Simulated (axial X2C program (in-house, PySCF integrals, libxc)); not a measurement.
Run report: IrSi⁺, relativistic diatomic calculation

System: IrSi⁺, single determinant with M_S = 0 and |Λ| = 2 (not the lowest found).
Method: PBE0, spin-free X2C-1e, Ir dyall-cv3z, Si dyall-v3z (cores contracted) (axial X2C program (in-house, PySCF integrals, libxc)).

**Outcome**

- outcome: not converged in a step after the SCF shown
- largest ⟨S²⟩ along the curve: 1.03
- hardware: 1 thread of Arm Neoverse V2, 24 GiB of memory available, shared host
- wall time: 8.2 s
- peak memory: 0.78 GiB

**What went wrong**

The SCF whose log is shown converged, but a later step did not. The run therefore gave no full result. ⟨S²⟩ reaches 1.03 where a pure state of this multiplicity has 0.00, so the determinant is spin-contaminated.

**Input**
```
{"zs": [77, 14], "q": 1, "bas": ["dyall-cv3z", "dyall-v3z"], "levels": ["PBE0", "HF", "B3LYP"], "cc": true, "r0": 2.38, "thr": -2.0, "nmax": 90, "npts": 10, "nst": 2, "ntry": 6}
```

The line is the task of a batch: nuclear charges, charge, bases, the levels to run, a first guess of the distance and further settings. This report covers PBE0 without spin-orbit coupling. The log is that of the reference distance 2.131 Å, started from orbitals converged before.

The run was one of a batch that the task file lists, launched with:
```bash
python <driver script> task.json out
```

**Output**
```
spin-free X2C-1e  PBE0
basis functions 224  fitting functions 1180  grid points 5077
iter        total energy     max residual
   1     -18119.221603065     3.22e-05
   2     -18119.221603093     4.03e-05
   3     -18119.221603113     2.87e-05
   4     -18119.221603119     3.38e-05
   5     -18119.221603124     7.96e-06
converged
one-electron -25366.22307268  Coulomb 7352.75086512  exact exchange -91.89710205  xc functional -281.54494175  nuclear repulsion 267.69264823
```

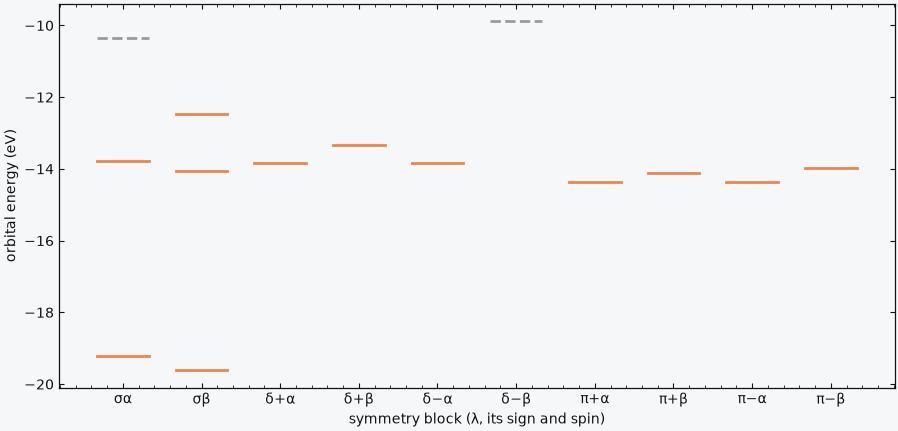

Figure 1. Orbital energies near the frontier at 2.13 Å, filled (solid) and empty (dashed); a label such as π−α means λ = −1 and α spin. The highest filled orbital (σβ; 43 % Ir s, 33 % Si p) lies at −12.48 eV, the lowest empty one (σα; 46 % Ir s, 35 % Si p) at −10.35 eV.
